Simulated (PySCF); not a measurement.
Si₂H₅O₂: EPR calculation

System: Si₂H₅O₂, multiplicity 2.
Method: UKS BHandHLYP, IGLO-III on O Si, pcH-1 on H, non-relativistic, mean-field spin-orbit, GIAO (PySCF 2.14.0).

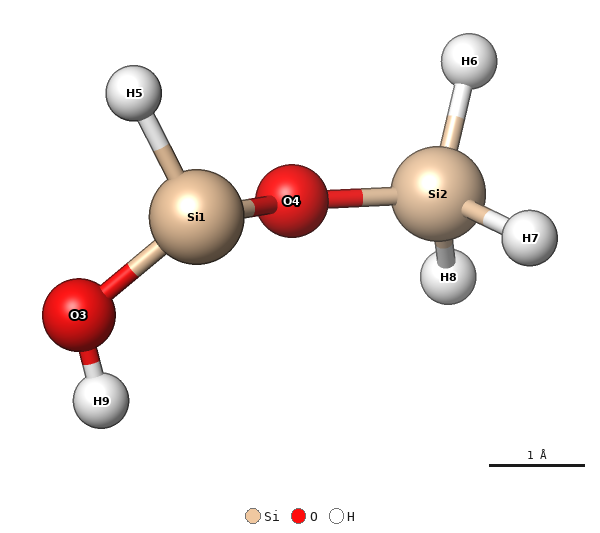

Figure 1. The input geometry (ball-and-stick view, seen at a tilt; atoms are numbered from 1 in the order of the input).

Summary

- outcome: converged
- total energy: −732.530575 hartree
- ⟨S²⟩: 0.753
- isotropic g: 2.0014
- hardware: 1 CPU thread, shared host
- wall time: 33 s
- peak memory: 0.67 GiB

Input
```
{"job": {"kind": "epr", "xc": "BHandHLYP"}, "charge": 0, "multiplicity": 2}
Si     1.303840    -0.009539     0.856848
Si    -1.641420    -0.179954    -0.364836
O      2.558771     0.677476     0.012145
O     -0.001412    -0.268289    -0.136333
H      1.838014    -1.328865     1.321357
H     -2.235014    -1.546836    -0.301240
H     -2.265226     0.675218     0.690856
H     -1.914223     0.417523    -1.703540
H      2.400989     1.540063    -0.383742
```

The first line tells a small driver script what to run in PySCF; the rest is the geometry in Å.

Launched with:
```bash
OMP_NUM_THREADS=1 python <driver script> task.json out
```

The program's output
```
UKS, coarse grid
  cycle   1  E = -732.37155187  |g| = 6.65e-01
  cycle   2  E = -732.27018049  |g| = 8.62e-01
  cycle   3  E = -732.52937381  |g| = 4.54e-02
  cycle   4  E = -732.53029376  |g| = 2.55e-02
  cycle   5  E = -732.53053062  |g| = 9.51e-03
  cycle   6  E = -732.53057247  |g| = 1.64e-03
  cycle   7  E = -732.53057755  |g| = 5.28e-04
UKS, final grid
  cycle   1  E = -732.53057475  |g| = 2.70e-04
  cycle   2  E = -732.53057486  |g| = 1.76e-04
  cycle   3  E = -732.53057489  |g| = 1.16e-04
  cycle   4  E = -732.53057491  |g| = 4.43e-05
  cycle   5  E = -732.53057491  |g| = 7.57e-06
E = -732.53057491 Eh   <S^2> = 0.7528 (exact 0.7500)
g shifts (ppm)      1          2          3
  rmc          -174       -174       -174
  gc             71         61          3
  oz_so       -1439       -841         20
  total       -1541       -954       -151
hyperfine (MHz)  atom isotope    a_iso     a_fc   dipolar eigenvalues
    0  29Si    -777.13    -778.24   -135.42     66.03     69.39
    1  29Si       1.37       1.35     -0.73      0.05      0.68
    2   17O     -16.48     -16.47    -30.88     14.89     15.99
    3   17O     -37.12     -37.11    -26.28     12.57     13.71
    4    1H     207.49     207.49     -5.39     -1.13      6.52
    5    1H       1.02       1.02     -1.09     -1.04      2.12
    6    1H      -1.13      -1.13     -1.89     -1.55      3.44
    7    1H      -0.27      -0.26     -1.11     -0.99      2.10
    8    1H      -5.64      -5.66     -9.86     -4.42     14.28
```

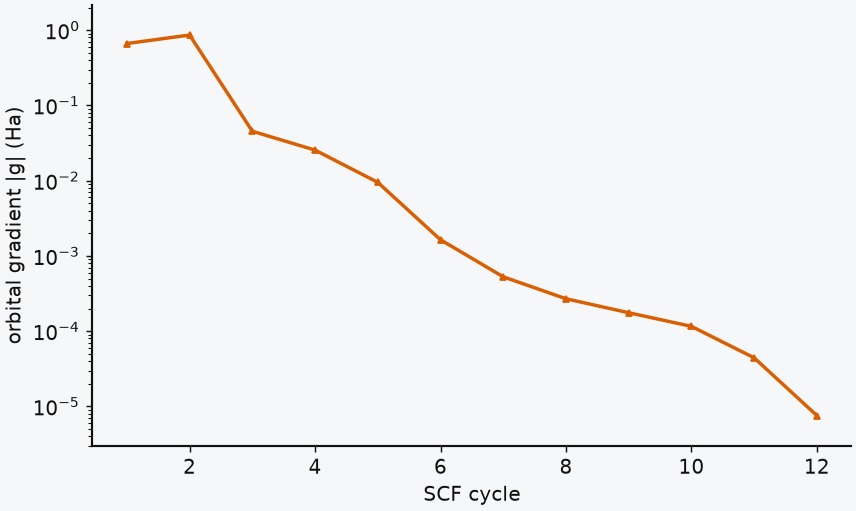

Figure 2. Convergence of the self-consistent field: orbital gradient |g| against the SCF cycle. All cycles printed in the log are drawn one after another.

Hardware used: one thread of Arm Neoverse V1. The machine was shared with other jobs.
